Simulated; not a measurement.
# How fast states decay through InGaAsP, part 2 of 3

Wanted: the relaxed cell of InGaAsP, its band edges and its decay constants. It is built by putting P for part of the As in the InGaAs2 structure of space group P-4m2, with the volume rescaled by atomic radii. The parent structure comes from the Materials Project.

LDA DFT, plane waves, PAW files (the session's first sound run).

So far, gap on the k-mesh (eV): step 3 (band edges) 0.302.

The structure was built from a prototype and need not be the compound's stable phase.

## Step 4: Decaying states in the gap, plane (010), k-mesh 4×6×6

This step: LDA DFT, plane waves, PAW files; complex bands by layer matching along the plane's normal.

The same crystal is laid in a cell whose first two vectors span the (010) plane (indices of the standard conventional cell, whose axes can be ordered otherwise than in the bulk input). At fixed energy and wavevector in the plane the solver finds all kz, real and complex. A few wavevectors are listed, (0, 0) and (0.5, 0) in units of the plane's reciprocal vectors; the slowest state needn't be among them.

Contents of input.yaml:

```yaml
crystal:
  lattice:
    - [5.73211043, 0.0, 0.0]
    - [0.0, 4.042490583, 0.0]
    - [0.0, 0.0, 4.016258702]
  atoms:
    - { symbol: In, position: [0.5088941575, 0.0, 0.0] }
    - { symbol: Ga, position: [0.992324434, 0.5, 0.5] }
    - { symbol: P, position: [0.7699133731, 0.5, 0.0] }
    - { symbol: As, position: [0.2288680353, 0.0, 0.5] }
kpoints:
  mp_grid: { grid: [4, 6, 6] }
scf:
  occupations: { method: fixed }
hamiltonian:
  xc: lda
output:
  eigenvalues: true
  transmission:
    leads: [[0, 0]]
    kpoints: [[0.0, 0.0], [0.5, 0.0]]
    e_range: [-1.0, 1.3]
    de: 0.05
```

Launch:

```bash
$ dft run input.yaml --threads 2 --pin off --max-ram 4096MiB --backend cpu --events-out ev --progress --plain --runs-dir out
```

Numbers of over 12 decimals in the logs are rounded to 6 here.

Output:

```text
[...]
Crystal: 4 atoms, lattice volume = 93.065 Å³
Basis set: ecut = 420 eV, 1851 PW (Γ)
Bands: 28, of which v1, the nominal top of the filled ones, is band 23 counted from 1 (22 counted from 0)
Symmetry: 4 space group operations
[...]
k-points: 48 of 144 (time reversal used)
[...]
SCF iter   1: F=—  HF=-14664.816793 eV  |F-HF|=—  |Δ(HF+E_count)|=         —  Δρ=6.82e-3  dr2=3.94e-2  ethr=1.77e-3  ⟨swp⟩=5.5  Hψ=5256  notcnv=0  defer=131
[...]
SCF iter   7: F=-14664.802019 eV  HF=-14664.802019 eV  |F-HF|=3.82e-8  |Δ(HF+E_count)|=   1.11e-7  Δρ=6.21e-6  dr2=4.54e-8  ethr=2.17e-10  ⟨swp⟩=10.8  Hψ=6639  notcnv=0
SCF 1 converged in 7 iterations: F = -14664.802019 eV  dr2 = 4.54e-8
[...]
transmission: 5 of 10 steps passed
transmission: 10 of 10 steps passed
SCF converged after 7 iterations
Free energy (F): -14664.802019 eV
[...]
Internal energy: -14664.802019 eV  (E = F + TS)
E sigma→0 (E₀):  -14664.802019 eV
Fermi energy:    7.765185 eV
[...]
--- Band table (eV; the first three rows and the last of 48) ---
  k-point 0: bands = [... 19 lower, 4.9695, 7.4668, 7.6263, 7.7652, 8.0675, 9.1592, 9.4498, 11.4710, ... 1 higher]
  k-point 1: bands = [... 19 lower, 5.1603, 5.8863, 6.9709, 7.5114, 9.2066, 9.5579, 10.6510, 11.4955, ... 1 higher]
  k-point 2: bands = [... 19 lower, 4.0878, 5.6499, 5.6889, 7.1089, 9.6815, 10.3641, 11.9361, 12.2583, ... 1 higher]
  k-point 47: bands = [... 19 lower, 4.1782, 4.3087, 4.3398, 4.3545, 12.0122, 12.0528, 12.0622, 12.1514, ... 1 higher]
--- Transmission ---
  basis      : 203 plane waves across, 5 finite elements along
  points     : 2, as listed
  energies   : 47 from -1.000000 to 1.300000 eV about the Fermi level, 0.050000 eV apart; the leads are filled to 0.151170 eV, and channels, transmission and decay are at 0.150000 eV
  crystal 0  : In1P1Ga1As1, at the sites [0, 0], period 4.0163 Å: whole cells are its period
    offset         : up to 0.0000 Å between an atom of the period and one for which it stands
    channels       : 0.000000e0 a spin
    conductance    : none, the energies end too early or step too widely for 300 K: set another output.transmission.e_range or a lower de, or, where they end at an eighth of basis.ecutwfc, a higher one
    slowest decay  : 0.0220 /Å at (0.0000, 0.0000)
```

The job ended after 38 s (2 threads of Intel Xeon Platinum 8375C at 2.90GHz (Ice Lake), shared host; peak memory 0.64 GiB).

Numbers from this step:

- level to which the leads are filled: 0.1512 eV from the Fermi level
- decay constant at the filling level, zone centre: 0.02201 Å⁻¹
- decay constant at the filling level, slowest listed point: 0.022 Å⁻¹

K parallel (0, 0); values up to 1.5 1/Å, a degenerate pair printed once or twice; energies at which all values exceed this have no row. Im kz of the slowest decaying states against energy, zero at the highest filled level on the SCF mesh:

```tsv
energy (eV)	decay 1 (Å⁻¹)	decay 2 (Å⁻¹)	decay 3 (Å⁻¹)	decay 4 (Å⁻¹)
-1.0000	0.196	0.809	0.924	0.979
-0.7500	0.190	0.766	0.890	0.933
-0.5000	0.178	0.718	0.854	0.878
-0.2500	0.118	0.665	0.807	0.818
0.0000	0.00103	0.173	0.320	0.604
0.2500	0.0168	0.205	0.531	0.569
0.5000	0.210	0.266	0.427	0.602
0.7500	0.169	0.337	0.622	0.653
1.0000	0.142	0.306	0.605	0.635
1.2500	0.103	0.253	0.555	0.642
```

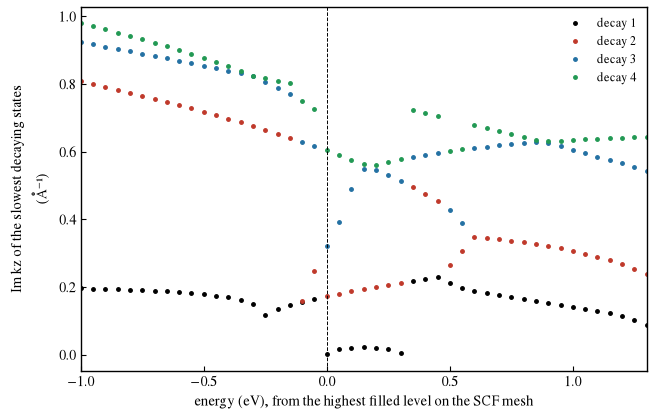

Im kz of the slowest decaying states against energy.

K parallel (0, 0). Table of Re kz of states that move upwards by energy, zero at the highest filled level on the SCF mesh:

```tsv
energy (eV)	channel 1 (Å⁻¹)	channel 2 (Å⁻¹)	channel 3 (Å⁻¹)
-1.000	-0.664	-0.308	-0.151
-0.850	-0.605	-0.274	-0.132
-0.750	-0.563	-0.250	-0.119
-0.600	-0.495	-0.208	-0.0991
-0.450	-0.413	-0.154	-0.0787
-0.300	-0.305	-0.0640	-0.0160
-0.200	-0.193	-0.0450	-
-0.050	-0.0189	-	-
0.000	-	-	-
0.100	-	-	-
0.200	-	-	-
0.350	0.0193	-	-
0.500	0.0476	-	-
0.600	0.0647	-	-
0.750	0.0903	-	-
0.900	0.117	-	-
1.050	0.144	-	-
1.150	0.165	-	-
1.300	0.203	-	-
```

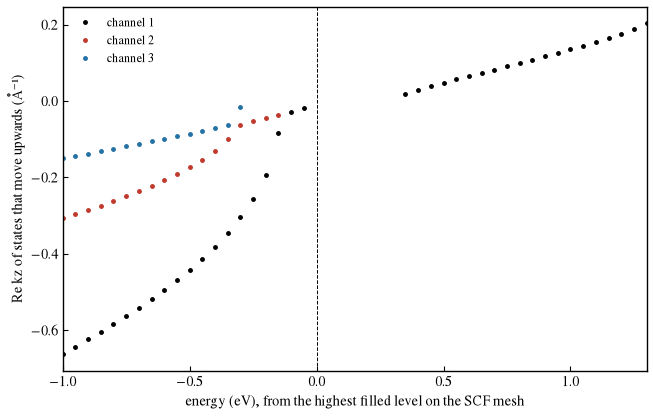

Re kz of states that move upwards, plotted against energy.

K parallel (0.5, 0); values up to 1.5 1/Å, a degenerate pair printed once or twice; energies at which all values exceed this have no row. The Im kz of the slowest decaying states by energy, zero at the highest filled level on the SCF mesh:

```tsv
energy (eV)	decay 1 (Å⁻¹)	decay 2 (Å⁻¹)	decay 3 (Å⁻¹)	decay 4 (Å⁻¹)
-1.0000	0.107	0.157	0.251	0.273
-0.7500	0.152	0.190	0.209	0.249
-0.5000	0.177	0.203	0.233	0.244
-0.2500	0.192	0.202	0.237	0.242
0.0000	0.187	0.200	0.228	0.241
0.2500	0.159	0.204	0.216	0.231
0.5000	0.105	0.201	0.204	0.211
0.7500	0.181	0.182	0.199	0.513
1.0000	0.133	0.159	0.191	0.515
1.2500	0.127	0.177	0.512	0.739
```

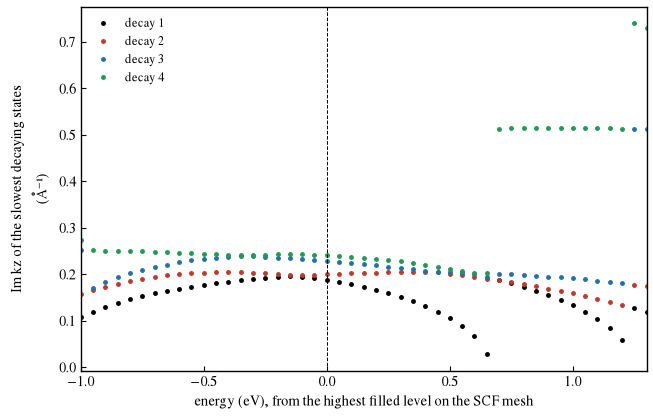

Im kz of the slowest decaying states against energy.

At the listed wavevectors the last open channel is at -0.05 eV and the next at +0.35 eV on the grid. At +0.15 eV, the grid energy nearest the filling level (the middle of the gap on the SCF mesh), the slowest state at the listed wavevectors decays with κ = 0.022 Å⁻¹, its amplitude falling by e over 45 Å. Through 1 nm of this crystal that state's transmission falls by exp(−2 × 0.022 Å⁻¹ × 10 Å) = 0.64.

## Step 5: Complex bands, plane (100), k-mesh 6×4×6

The same for the (100) plane, at (0, 0) and (0.5, 0), to see how the decay depends on direction.

Contents of input.yaml:

```yaml
crystal:
  lattice:
    - [4.016258702, 0.0, 0.0]
    - [0.0, 5.73211043, 0.0]
    - [0.0, 0.0, 4.042490583]
  atoms:
    - { symbol: In, position: [0.0, 0.5088941575, 0.0] }
    - { symbol: Ga, position: [0.5, 0.992324434, 0.5] }
    - { symbol: P, position: [0.0, 0.7699133731, 0.5] }
    - { symbol: As, position: [0.5, 0.2288680353, 0.0] }
kpoints:
  mp_grid: { grid: [6, 4, 6] }
scf:
  occupations: { method: fixed }
hamiltonian:
  xc: lda
output:
  eigenvalues: true
  transmission:
    leads: [[0, 0]]
    kpoints: [[0.0, 0.0], [0.5, 0.0]]
    e_range: [-1.0, 1.3]
    de: 0.06
```

Output:

```text
[...]
Crystal: 4 atoms, lattice volume = 93.065 Å³
Basis set: ecut = 420 eV, 1851 PW (Γ)
Bands: 28, of which v1, the nominal top of the filled ones, is band 23 counted from 1 (22 counted from 0)
Symmetry: 4 space group operations
[...]
k-points: 48 of 144 (time reversal used)
[...]
SCF iter   1: F=—  HF=-14664.816745 eV  |F-HF|=—  |Δ(HF+E_count)|=         —  Δρ=6.83e-3  dr2=3.94e-2  ethr=1.77e-3  ⟨swp⟩=5.5  Hψ=5256  notcnv=0  defer=129
[...]
SCF iter   7: F=-14664.802019 eV  HF=-14664.802019 eV  |F-HF|=4.85e-8  |Δ(HF+E_count)|=   1.16e-7  Δρ=6.59e-6  dr2=5.06e-8  ethr=2.17e-10  ⟨swp⟩=10.9  Hψ=6678  notcnv=0
SCF 1 converged in 7 iterations: F = -14664.802019 eV  dr2 = 5.06e-8
[...]
transmission: 6 of 12 steps passed
transmission: 12 of 12 steps passed
SCF converged after 7 iterations
Free energy (F): -14664.802019 eV
[...]
Internal energy: -14664.802019 eV  (E = F + TS)
E sigma→0 (E₀):  -14664.802019 eV
Fermi energy:    7.765183 eV
[...]
--- Band table (eV; the first three rows and the last of 48) ---
  k-point 0: bands = [... 19 lower, 4.9695, 7.4669, 7.6263, 7.7652, 8.0675, 9.1592, 9.4499, 11.4710, ... 1 higher]
  k-point 1: bands = [... 19 lower, 5.1072, 5.7402, 6.9630, 7.6657, 9.0033, 9.8608, 10.6776, 11.5060, ... 1 higher]
  k-point 2: bands = [... 19 lower, 3.7922, 5.5521, 5.6435, 7.3408, 9.4150, 10.7633, 11.9778, 12.2687, ... 1 higher]
  k-point 47: bands = [... 19 lower, 4.1782, 4.3087, 4.3398, 4.3545, 12.0122, 12.0528, 12.0622, 12.1514, ... 1 higher]
--- Transmission ---
  basis      : 203 plane waves across, 6 finite elements along
  points     : 2, as listed
[...]
crystal 0  : In1As1Ga1P1, at the sites [0, 0], period 4.0425 Å: whole cells are its period
[...]
channels       : 0.000000e0 a spin
[...]
slowest decay  : 0.0289 /Å at (0.0000, 0.0000)
```

The job ended after 30 s (2 threads; peak memory 0.62 GiB).

This step gave:

- decay constant at the filling level, zone centre: 0.02891 Å⁻¹
- decay constant at the filling level, slowest listed point: 0.0289 Å⁻¹

K parallel (0, 0); values up to 1.5 1/Å, a degenerate pair printed once or twice; energies at which all values exceed this have no row. The Im kz of the slowest decaying states by energy, zero at the highest filled level on the SCF mesh:

```tsv
energy (eV)	decay 1 (Å⁻¹)	decay 2 (Å⁻¹)	decay 3 (Å⁻¹)	decay 4 (Å⁻¹)
-1.0000	0.170	0.199	0.849	0.906
-0.7600	0.0715	0.194	0.801	0.878
-0.5200	0.184	0.750	0.849	0.886
-0.2200	0.131	0.679	0.811	0.812
0.0200	0.0284	0.121	0.177	0.614
0.2600	0.0179	0.205	0.537	0.537
0.5000	0.233	0.434	0.582	0.709
0.7400	0.182	0.322	0.608	0.671
0.9800	0.148	0.286	0.625	0.630
1.2200	0.104	0.232	0.586	0.636
```

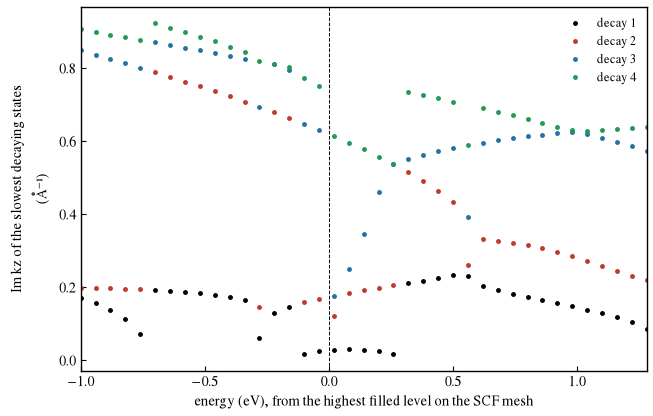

Im kz of the slowest decaying states against energy.

K parallel (0, 0). The Re kz of states that move upwards by energy, zero at the highest filled level on the SCF mesh:

```tsv
energy (eV)	channel 1 (Å⁻¹)	channel 2 (Å⁻¹)	channel 3 (Å⁻¹)
-1.000	-0.304	-0.133	-
-0.820	-0.263	-0.111	-
-0.640	-0.659	-0.216	-0.0878
-0.460	-0.540	-0.155	-0.0639
-0.280	-0.422	-0.0376	-
-0.100	-0.260	-	-
0.020	-	-	-
0.080	-	-	-
0.200	-	-	-
0.380	0.0282	-	-
0.560	0.0617	-	-
0.740	0.0945	-	-
0.920	0.133	-	-
1.100	0.189	-	-
1.280	0.286	-	-
```

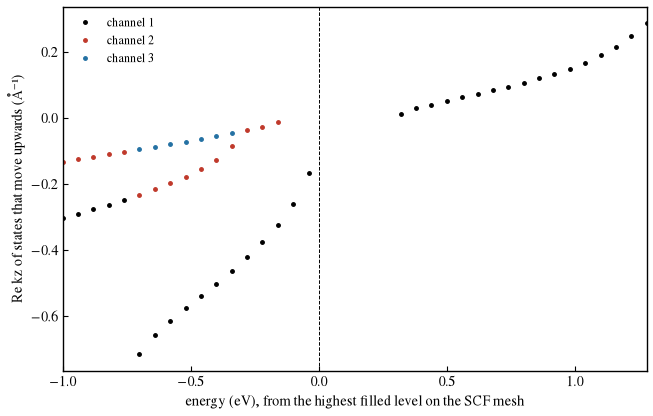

Re kz of states that move upwards against energy.

K parallel (0.5, 0); values up to 1.5 1/Å, a degenerate pair printed once or twice; energies at which all values exceed this have no row. Table of Im kz of the slowest decaying states by energy, zero at the highest filled level on the SCF mesh:

```tsv
energy (eV)	decay 1 (Å⁻¹)	decay 2 (Å⁻¹)	decay 3 (Å⁻¹)	decay 4 (Å⁻¹)
-1.000	0.119	0.131	0.378	0.386
-0.820	0.149	0.149	0.374	0.382
-0.580	0.166	0.176	0.365	0.374
-0.400	0.175	0.190	0.355	0.365
-0.220	0.181	0.201	0.343	0.355
0.020	0.186	0.211	0.323	0.337
0.200	0.187	0.217	0.305	0.321
0.380	0.187	0.220	0.284	0.303
0.620	0.184	0.222	0.249	0.274
0.800	0.179	0.202	0.222	0.226
0.980	0.0861	0.173	0.217	0.220
1.220	0.162	0.163	0.212	0.216
```

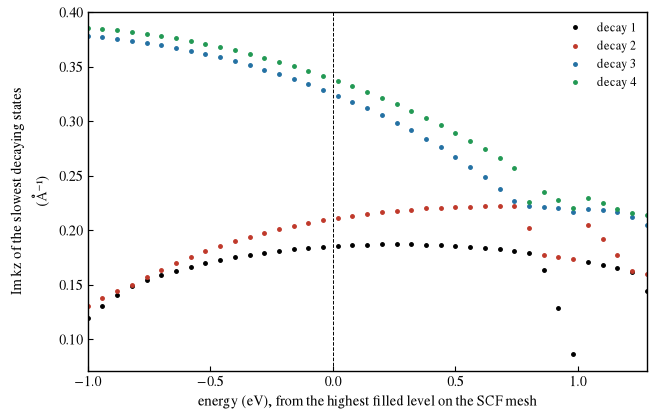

Im kz of the slowest decaying states against energy.

At the listed wavevectors the last open channel is at -0.04 eV and the next at +0.32 eV on the grid. At +0.14 eV, the grid energy nearest the filling level (the middle of the gap on the SCF mesh), the slowest state at the listed wavevectors decays with κ = 0.0289 Å⁻¹, its amplitude falling by e over 35 Å; the first such run, plane (010), gave 0.022 Å⁻¹.

## Step 6: Band edges at another level, cutoff 1088.46 eV

This step: LDA DFT, plane waves, norm-conserving files.

The edges again with norm-conserving files, at the same atoms. Against that run the cutoff is 1088 eV against 420.

Contents of input.yaml:

```yaml
crystal:
  lattice:
    - [4.0424905826, 0.0, 0.0]
    - [0.0, 4.0162587022, 0.0]
    - [0.0, 0.0, 5.7321104295]
  atoms:
    - { symbol: In, position: [0.0, 0.0, 0.5088941575] }
    - { symbol: Ga, position: [0.5, 0.5, -0.007675566] }
    - { symbol: P, position: [0.5, 0.0, 0.7699133731] }
    - { symbol: As, position: [0.0, 0.5, 0.2288680353] }
kpoints:
  mp_grid: { grid: [6, 6, 4] }
  band_path: { path: [VBM, CBM], npoints: 30 }
scf:
  occupations: { method: fixed }
hamiltonian:
  xc: lda
  pseudopotentials: { kind: nc }
output:
  eigenvalues: true
```

Output:

```text
[...]
Crystal: 4 atoms, lattice volume = 93.065 Å³
Basis set: ecut = 1088.45545 eV, 7599 PW (Γ)
Bands: 28, of which v1, the nominal top of the filled ones, is band 23 counted from 1 (22 counted from 0)
Symmetry: 4 space group operations
[...]
k-points: 48 of 144 (time reversal used)
[...]
SCF iter   1: F=—  HF=-6955.082415 eV  |F-HF|=—  |Δ(HF+E_count)|=         —  Δρ=3.51e-2  dr2=1.28e0  ethr=3.10e-3  ⟨swp⟩=5.1  Hψ=5023  notcnv=0  defer=133
[...]
SCF iter   7: F=-6954.687217 eV  HF=-6954.687217 eV  |F-HF|=2.26e-8  |Δ(HF+E_count)|=   1.79e-7  Δρ=1.06e-5  dr2=7.37e-8  ethr=2.17e-10  ⟨swp⟩=15.3  Hψ=9561  notcnv=0
SCF 1 converged in 7 iterations: F = -6954.687217 eV  dr2 = 7.37e-8
[...]
SCF converged after 7 iterations
Free energy (F): -6954.687217 eV
[...]
Internal energy: -6954.687217 eV  (E = F + TS)
E sigma→0 (E₀):  -6954.687217 eV
Fermi energy:    8.139702 eV
[...]
--- Band table (eV; the first three rows and the last of 48) ---
  k-point 0: bands = [... 19 lower, 5.3453, 7.8411, 7.9989, 8.1397, 8.4422, 9.5386, 9.8287, 11.8516, ... 1 higher]
  k-point 1: bands = [... 19 lower, 5.5919, 6.1227, 7.3949, 7.5752, 9.4953, 9.8075, 10.5953, 11.3886, ... 1 higher]
  k-point 2: bands = [... 19 lower, 5.8586, 6.1032, 6.6072, 6.9665, 9.7765, 10.0971, 11.0178, 11.5924, ... 1 higher]
  k-point 47: bands = [... 19 lower, 4.5528, 4.6852, 4.7157, 4.7308, 12.3940, 12.4375, 12.4427, 12.5272, ... 1 higher]
```

Run time: 56 s. Hardware: 2 threads; peak memory 0.66 GiB.

This step gave:

```yaml
free_energy: -6954.6872 eV
fermi_energy: 8.140 eV
gap_on_the_k_mesh: 0.3025 eV
gap_on_path: 0.3025 eV, by band count; negative where bands overlap
direct_gap_on_path: 0.3025 eV
```

Levels at VBM (eV): -6.63, -2.83, -2.79, -0.30, -0.14, 0.00, 0.30, 1.40, 1.69, 3.71, 3.72.

The searched edges give 0.302 eV, as on the mesh.

(Continued in part 3 of 3.)

[Logs are printed without paths, hosts, clocks, repeated set-up lines and the standing remarks that a program may print on its own settings, such as how far it seeks lower states.]

[Hosts, paths, dates, database ids (printed as entryN), source tags and the programs' standing remarks are cut or masked in the printed files.]
